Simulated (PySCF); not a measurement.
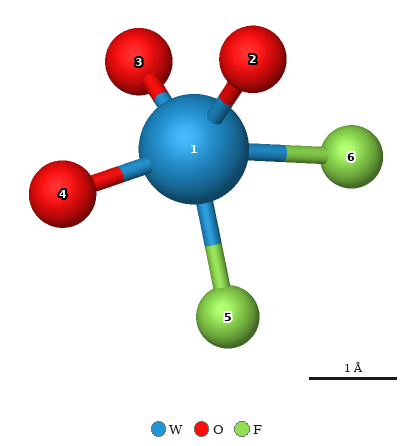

**Figure 1.** The structure as given in the input (ball-and-stick view, seen at a tilt; atoms are numbered from 1 in the order of the input). Sticks mark near contacts. Bond lengths as drawn: F–W 2.00 to 2.05 Å and O–W 1.78 to 1.79 Å.

# Run report: WO3F2 (charge +2), single-point calculation

- system: WO3F2, charge +2
- method: RKS PBE, W def2-SVP with ECP60, O def2-SVP, F def2-SVP; non-relativistic Hamiltonian with a scalar-relativistic core potential; density fitting; C-PCM eps 78.36 (PySCF 2.14.0)

The run did not end well.

### Input
```python
mol = gto.M(atom='''
W      0.04789     0.07415     0.03203
O      0.19338    -0.08141     1.80269
O      1.66000    -0.08570    -0.71351
O     -0.21833     1.84131    -0.11937
F     -1.65724    -0.12584    -0.98446
F     -0.25448    -1.94505    -0.12549''',
    basis={'W': 'def2-SVP', 'O': 'def2-SVP', 'F': 'def2-SVP'},
    ecp={'W': 'def2-SVP'},
    charge=2, spin=0)
mf = dft.RKS(mol, xc='PBE')
mf.grids.atom_grid = (50, 194)  # f atoms: at least (60, 302), unpruned
mf = mf.density_fit()  # W def2-universal-JKFIT, O def2-universal-JKFIT, F def2-universal-JKFIT
mf = mf.PCM(); mf.with_solvent.method = 'C-PCM'; mf.with_solvent.eps = 78.36
mf.conv_tol = 1e-08; mf.max_cycle = 72
mf.kernel(dm0)
```

The script is an equivalent of the set-up of the self-consistent field. The run itself was carried out by a driver, which started from the orbitals of the step before it where there was one and computed the further properties.

Command:
```bash
OMP_NUM_THREADS=2 python <driver script>
```

### Output
```
Solvent Energy = -0.387796994634118
init E= -490.952772780935
  HOMO = -0.530662111371504  LUMO = -0.523251627277503  gap/eV = 0.20165
Solvent Energy = -0.418111341214937
cycle= 1 E= -490.81490303959  delta_E= 0.138  |g|= 0.882  |ddm|= 3.29
  HOMO = -0.390229561952744  LUMO = -0.383681826059268  gap/eV = 0.17817
Solvent Energy = -0.701320610504428
cycle= 2 E= -486.722345172857  delta_E= 4.09  |g|= 4.39  |ddm|= 3.71
  HOMO = -0.455118166027708  LUMO = -0.453080239977085  gap/eV = 0.05545
Solvent Energy = -0.500711386070443
cycle= 3 E= -489.897814787595  delta_E= -3.18  |g|=  1.8  |ddm|= 3.07
Solvent Energy = -0.5540701232282
cycle= 4 E= -490.034697091198  delta_E= -0.137  |g|= 1.93  |ddm|= 2.22
  HOMO = -0.460777104151628  LUMO = -0.454697941414196  gap/eV = 0.16542
Solvent Energy = -0.539163164457065
cycle= 5 E= -490.214441601074  delta_E= -0.18  |g|= 1.65  |ddm|= 2.28
  HOMO = -0.47453530749951  LUMO = -0.468112357041882  gap/eV = 0.17478
Solvent Energy = -0.515535878208062
cycle= 6 E= -490.157976199741  delta_E= 0.0565  |g|= 1.79  |ddm|=  2.6
Solvent Energy = -0.446758674135009
cycle= 7 E= -490.693744035892  delta_E= -0.536  |g|= 1.06  |ddm|= 2.08
  HOMO = -0.483884632226733  LUMO = -0.476160243739944  gap/eV = 0.21019
...
Solvent Energy = -0.402040700923071
cycle= 65 E= -490.909042390426  delta_E= 0.0354  |g|= 0.519  |ddm|= 1.48
  HOMO = -0.493163630269896  LUMO = -0.491287523487441  gap/eV = 0.05105
Solvent Energy = -0.404774088834585
cycle= 66 E= -490.867950242755  delta_E= 0.0411  |g|= 0.629  |ddm|=  1.8
Solvent Energy = -0.392237594645605
cycle= 67 E= -490.948327630645  delta_E= -0.0804  |g|= 0.305  |ddm|= 1.73
Solvent Energy = -0.392880963908413
cycle= 68 E= -490.944776930146  delta_E= 0.00355  |g|= 0.323  |ddm|= 0.0554
  HOMO = -0.497534520522757  LUMO = -0.491514644267126  gap/eV = 0.16381
Solvent Energy = -0.389942768701399
cycle= 69 E= -490.903151391869  delta_E= 0.0416  |g|= 0.531  |ddm|=  1.9
  HOMO = -0.496081693592956  LUMO = -0.491425762529359  gap/eV = 0.12669
Solvent Energy = -0.390534203397381
cycle= 70 E= -490.930394131759  delta_E= -0.0272  |g|= 0.411  |ddm|= 0.561
  HOMO = -0.494828416487084  LUMO = -0.490797455657267  gap/eV = 0.10969
Solvent Energy = -0.384906457369383
cycle= 71 E= -490.956249188466  delta_E= -0.0259  |g|= 0.262  |ddm|= 0.465
  HOMO = -0.493786706185522  LUMO = -0.489302573967429  gap/eV = 0.12202
Solvent Energy = -0.38872777515532
cycle= 72 E= -490.954879536564  delta_E= 0.00137  |g|= 0.278  |ddm|= 0.497
```

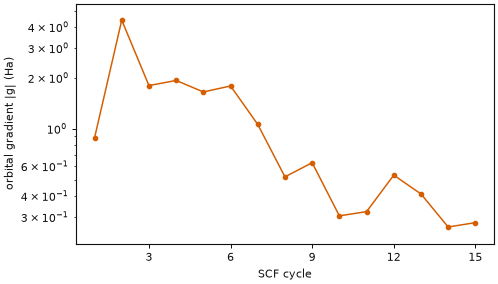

**Figure 2.** Convergence of the self-consistent field: orbital gradient |g| against the SCF cycle. All cycles printed in the log are drawn one after another.

```
SCF not converged.
```

### Outcome

```csv
quantity,value
outcome,not converged
hardware,"2 threads of Intel Xeon (Granite Rapids), 16 GiB of memory available, shared host"
wall time,24 s (CPU time 49 s)
peak memory,2.2 GiB
```

### Diagnosis

Some settings of this run were drawn to be unusual or wrong. The run did not converge. Its last values are not results. The SCF reached its limit of 72 cycles.
